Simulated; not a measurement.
# 1T-SnO₂ monolayer: how its atoms lie

1T-SnO₂ monolayer; a = 3.216 Å in the plane. The picture shows the structure after relaxing cell and atoms with PBE with D3(BJ) dispersion.

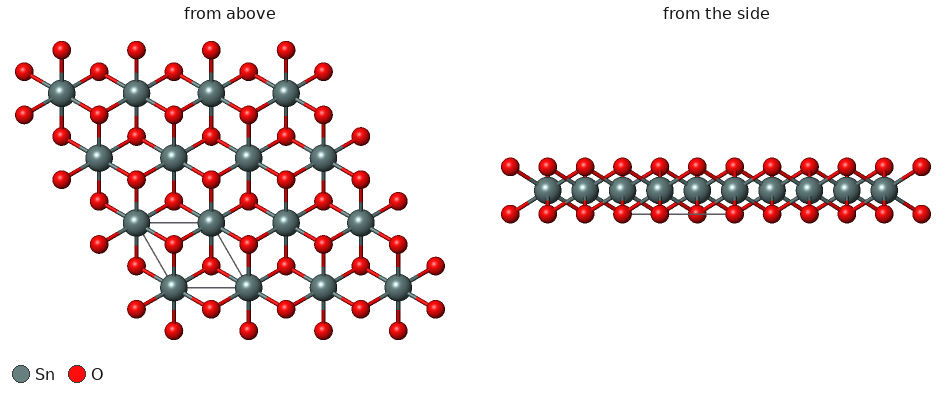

From bottom to top the planes hold O, Sn, O, and the layer measures 2.03 Å from the lowest to the highest nuclei. Each Sn has six O neighbours, 2.12 Å away, at the corners of a distorted octahedron. Seen from above, the upper and lower neighbours of Sn show at different places, turned by about 60°, which tells the octahedron from a prism.

Run time: 14 s on 2 threads of Arm Neoverse V2, shared host (cell relaxation, PBE-D3(BJ), SnO2, 3 atoms, k-mesh 12×12×1, cutoff 420 eV).
